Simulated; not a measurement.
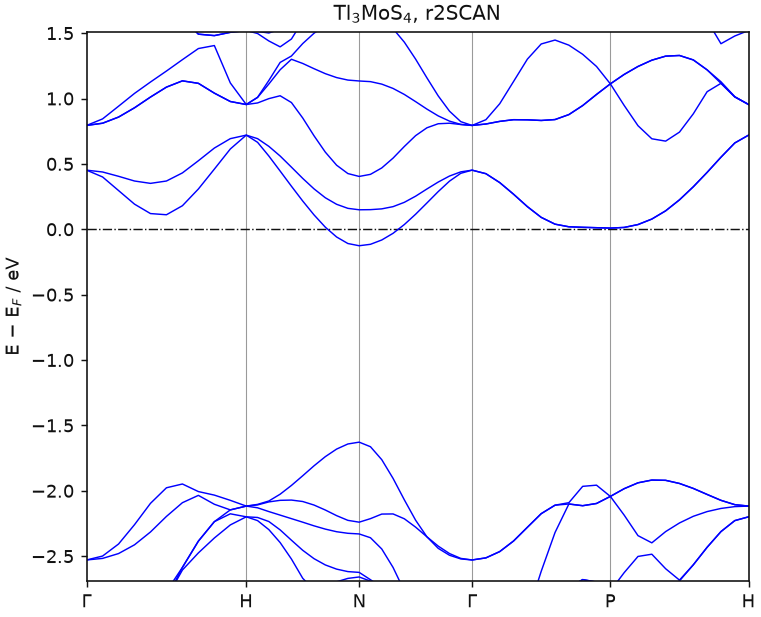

Band structure. Energies are counted from the Fermi level.

> Which Bravais lattice do the labels of the path belong to?

A body-centred cubic lattice: the path Γ–H–N–Γ–P–H runs through the special points of its Brillouin zone.

Calculation on Tl₃MoS₄, space group I-43m (No. 217), 8 atoms in the cell, a structure borrowed from another compound.

DFT with r2SCAN, PAW plane waves, no spin polarisation, 6×6×6 k mesh, 500 eV cutoff, Fermi-Dirac smearing of 0.1 eV.

> Is there a gap at the Fermi level?

A metal: bands cross the Fermi level along this path.

The structure was built from a prototype or by substitution, so it need not be a known phase. The atoms aren't at rest in this cell (largest force 2.0 eV/Å), so the relaxed material can differ. Spin-orbit coupling is left out, which matters for Tl.

Run time: the run behind this (8 atoms in its input) needed 88 s on one thread (processor not recorded). The program was a development build.
